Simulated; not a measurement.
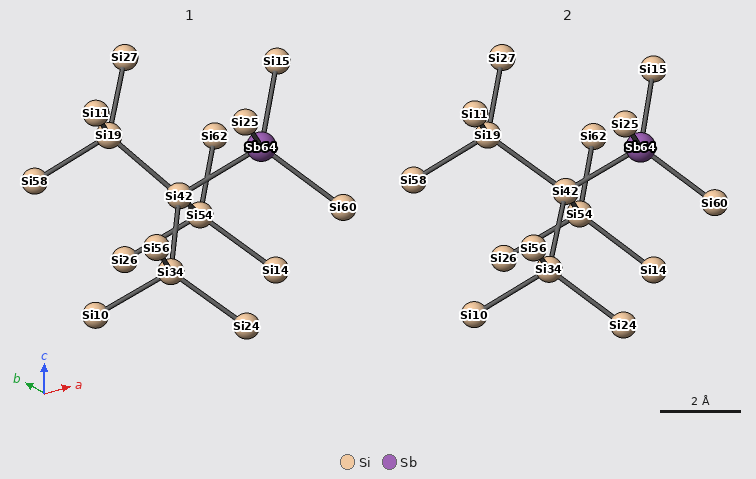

Two geometries of a defect cell of composition Si63Sb, drawn at one scale. One is the start of a relaxation, the other its converged end. A ball-and-stick model of the atoms within 4.2 Å of the atom that moves most (axes of the cell of the calculation (origin shifted)), seen from a free direction.

All numbers below come from DFT, PBEsol, PAW, plane waves. Set-up: plane-wave cutoff 420 eV; k-point mesh 1 × 1 × 1; mesh shifted by (0.25, 0.25, 0.25); collinear spin; atoms relaxed in a fixed cell; force threshold 0.03 eV/Å; at most 80 steps.

### Which geometry has the lower energy?

Structure 1 is the relaxed one. Si42 moves most: 0.24 Å along [−3 2 −2]. Largest moves by element: Si 0.24 Å, Sb 0.04 Å. The cell doesn't change. Among the contacts that change: Si60–Sb64 2.325 → 2.561 Å, Si42–Sb64 2.339 → 2.562 Å, Si15–Sb64 2.365 → 2.574 Å, Si25–Sb64 2.372 → 2.562 Å. Among the angles between lasting bonds that change: Si19–Si42–Si34 107.1° → 113.6°, Si10–Si34–Si42 109.3° → 103.8°, Si26–Si54–Si42 109.6° → 104.4°. Over 3 geometry steps the energy falls by 1.554 eV per cell of the calculation. Largest force component: 2.5 eV/Å at the start, 0.014 eV/Å at the end. The run took about 50 s of wall time on a shared GPU.
